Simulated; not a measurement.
# ClH3SSn···H2O: what the fields show

Input

```
crystal:
  periodic: [false, false, false]
  atoms:
    - { symbol: Sn, position_ang: [-0.015235, -0.685976, -0.41417] }
    - { symbol: O, position_ang: [0.4727, 0.249624, 2.559393] }
    - { symbol: H, position_ang: [-0.366548, 0.335494, 3.031669] }
    - { symbol: H, position_ang: [1.274705, 0.415657, -0.584969] }
    - { symbol: H, position_ang: [-1.528853, -0.134232, 0.160206] }
    - { symbol: Cl, position_ang: [-0.518274, -1.489051, -2.606955] }
    - { symbol: S, position_ang: [0.821859, -2.601821, 0.853847] }
    - { symbol: H, position_ang: [-0.368633, -3.249602, 0.83219] }
    - { symbol: H, position_ang: [0.686479, -0.711693, 2.633788] }
basis:
  gaussian: { orbitals: def2-SVP }
hamiltonian:
  xc: b3lyp
relax:
  f_tol: 0.03
  max_steps: 50
output:
  orbitals: {}
```

Run with:

```sh
dft run input.yaml --threads 2 --pin off --max-ram 3072MiB --backend cpu --events-out ev --progress --plain --runs-dir out
```

The fields are those of the run's last geometry, not of the input's.

Core potentials replace the inner electrons of Sn.

Computed with RKS B3LYP/def2-SVP.

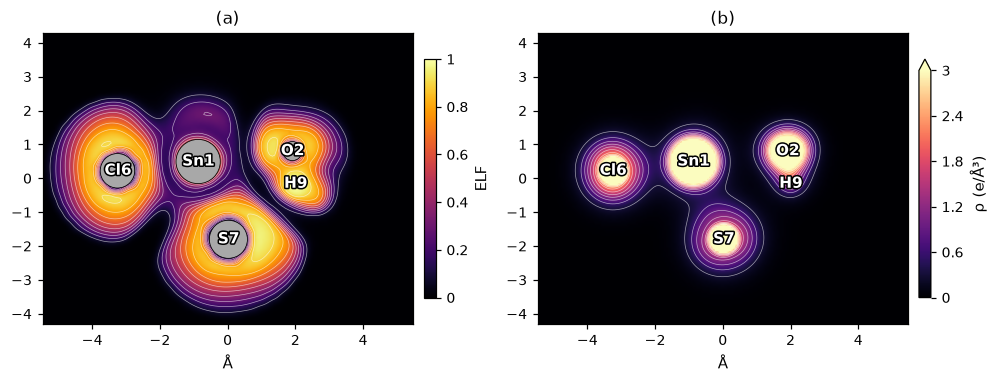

Figure 1. (a) electron localisation function; (b) electron density on the plane of atoms Cl6, Sn1 and S7. Grey discs cover the atomic cores in the ELF map.

**Describe what can be read from this map.**

- The plane passes through Sn, O, Cl, S and H nuclei.
- Sn1···O2 (2.80 Å): the density falls to about 0.14 e/Å³ on the way; the ELF dips to about 0.10 between them.
- Sn–Cl (2.40 Å): the density is about 0.49 e/Å³ at the midpoint; the ELF peaks at about 0.85 in the valence shell of Cl, 0.9 Å from its nucleus, and drops to about 0.15 between the two atoms.
- Sn–S (2.46 Å): the density is about 0.5 e/Å³ at the midpoint; the ELF peaks at about 0.85 in the valence shell of S, 0.9 Å from its nucleus, and drops to about 0.15 between the two atoms.
- O–H (0.97 Å): the density is about 3.7 e/Å³ at the midpoint; the ELF climbs to about 1 towards the hydrogen, as it does in any bond to H: a covalent bond by its length.
- The ELF also peaks beside S7 and Cl6, away from the bonds: lone-pair regions.

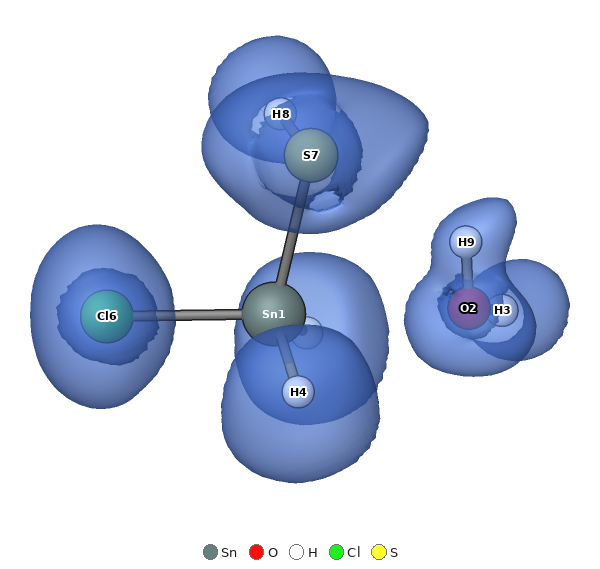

Figure 2. Isosurface of the electron localisation function at 0.75 (blue), seen across its widest extent. Core shells and regions of very low density are left out.

**Where are the electrons localised?**

At this value the surface marks out one region between bonded H–S atoms (shared pairs), two regions around hydrogen nuclei, one region wrapped around Cl (its valence shell) and one joined region spread over several atoms (H, O), in which their bonds and any lone pairs are merged.

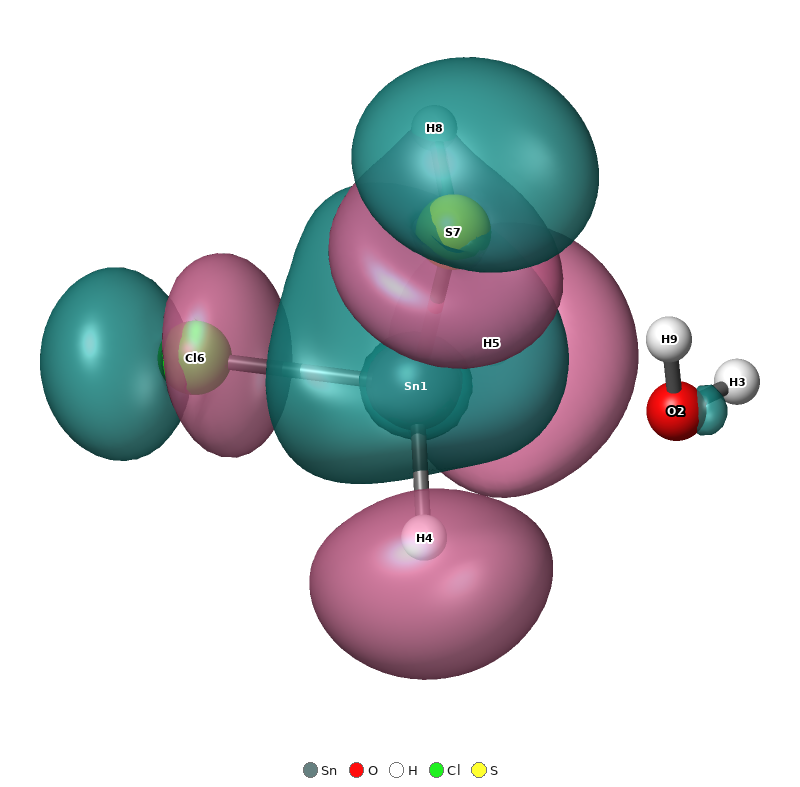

Figure 3. The LUMO at ±0.06 Å⁻³ᐟ² (teal and pink are the two phases), seen at a tilt.

**Where does this orbital lie, and at what energy?**

By Hirshfeld shares it lies mainly on Sn1 (about 40 %), S7 (about 25 %), Cl6 (about 15 %), H5 (about 10 %) and H4 (about 10 %). Its energy is −1.20 eV.

Cost: a run of the B3LYP/def2-SVP relaxation behind this (9 atoms in its input) took 27 s (wall time) on 2 threads of Arm Neoverse V1, with a peak memory of 0.24 GiB. The host was shared, and the program was a development build.
